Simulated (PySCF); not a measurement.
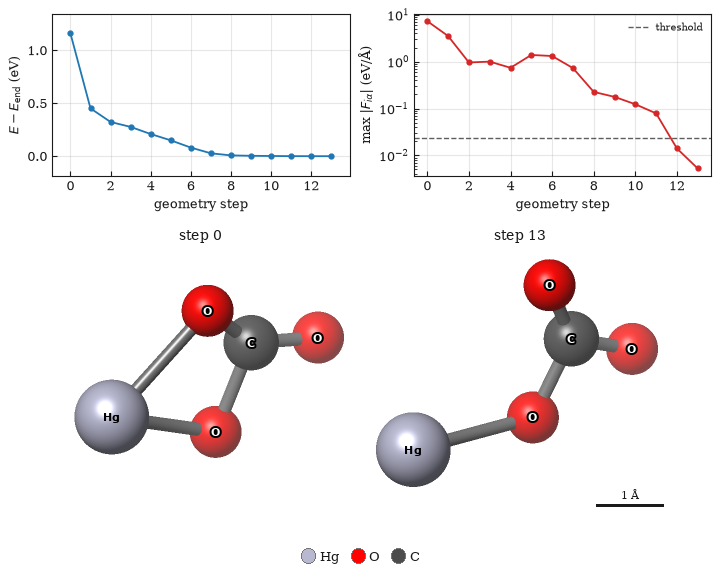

First and last geometry of a relaxation of HgCO$_{3}$, with the history of the run. A ball-and-stick model, seen at a tilt.

The start is a saddle point found before, displaced along its imaginary mode.

Method: PySCF, RKS PBE0, Hg def2-SVP with ECP60, O def2-SVP, C def2-SVP; non-relativistic Hamiltonian with scalar-relativistic core potentials; density fitting.

Input file:
```
mol = gto.M(atom='''
Hg     0.00706     0.00000    -0.57195
O      1.08911    -0.00000     1.28196
O     -1.17068    -0.00000     1.23943
C     -0.25000    -0.00000     1.99661
O      0.17996    -0.00000     3.20274''',
    basis={'Hg': 'def2-SVP', 'O': 'def2-SVP', 'C': 'def2-SVP'},
    ecp={'Hg': 'def2-SVP'},
    charge=0, spin=0)
mf = dft.RKS(mol, xc='PBE0')
mf.grids.atom_grid = (50, 194)  # f atoms: at least (60, 302), unpruned
mf = mf.density_fit()  # Hg def2-universal-JKFIT, O def2-universal-JKFIT, C def2-universal-JKFIT
mf.conv_tol = 1e-08; mf.max_cycle = 55
mf.kernel(dm0)
# quasi-Newton relaxation in Cartesian coordinates to a largest gradient under 0.00045 Eh/bohr, steps kept in the point group
```

Launched with:
```bash
OMP_NUM_THREADS=2 python run.py
```

> What do the curves and the structures tell?

It converged. Hg1 moves most after the best rigid fit: 0.57 Å. By element the largest moves are Hg 0.57 Å, O 0.52 Å, C 0.07 Å. Near-neighbour distances that change, for instance: Hg1–O3 2.161 → 3.220 Å, O2–C4 1.518 → 1.357 Å, Hg1–O2 2.147 → 2.205 Å, C4–O5 1.280 → 1.267 Å. Bonds break: Hg1–O3 (2.16 → 3.22 Å). Bond angles that change, for instance: Hg1–O2–C4 87.8° → 114.7°, O2–C4–O3 112.5° → 129.1°, O3–C4–O5 149.1° → 138.2°. After 13 geometry steps the energy has fallen by 1.160 eV. Largest force component: 7.3 eV/Å at the start, 0.0053 eV/Å at the end.

The PySCF run behind this (5 atoms in its input) took 24 s (wall time) on 2 threads of Arm Neoverse V2. The host was shared with other jobs.
